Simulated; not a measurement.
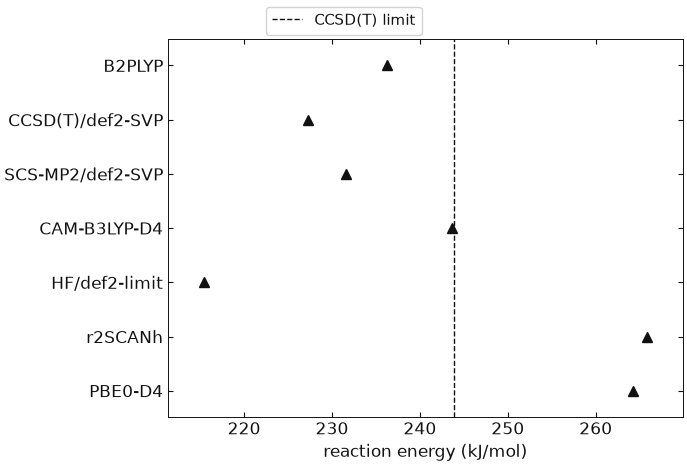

Electronic reaction energy of Si₃H₈ ([SiH3][SiH2][SiH3]) → Si₂H₆ ([SiH3][SiH3]) + SiH₂ ([SiH2]) [singlet] (SMILES in brackets) at several levels (functionals in def2-TZVPP unless a basis is named), isolated molecules at PBE0-D4 triple-zeta geometries, minima by their frequencies, no zero-point or thermal terms. The line is frozen-core CCSD(T) at the basis limit (MP2 extrapolated from triple and quadruple zeta, plus CCSD(T) less MP2 in a smaller set). B2PLYP holds a correlation term that converges slowly with the basis, so part of the distance to the limit is basis error. No dispersion term is added to B2PLYP and r2SCANh. The distance of CCSD(T)/def2-SVP and SCS-MP2/def2-SVP to the limit includes basis error. The limit lies 7.2 kJ/mol from CCSD(T)/def2-TZVPP, so the line itself is uncertain by a part of that.

Question: Which level comes closest to the line (CCSD(T) limit), and which misses most?

Answer: Closest CAM-B3LYP-D4 (243.6 kJ/mol), against 243.9 kJ/mol; farthest HF/def2-limit (215.4 kJ/mol).

Question: Give the values.

Answer:
```csv
level,kJ/mol,less CCSD(T) limit
B2PLYP,236.2,−7.6
CCSD(T)/def2-SVP,227.3,−16.5
SCS-MP2/def2-SVP,231.6,−12.3
CAM-B3LYP-D4,243.6,−0.3
HF/def2-limit,215.4,−28.5
r2SCANh,265.9,22.0
PBE0-D4,264.2,20.4
CCSD(T) limit,243.9,0.0
```
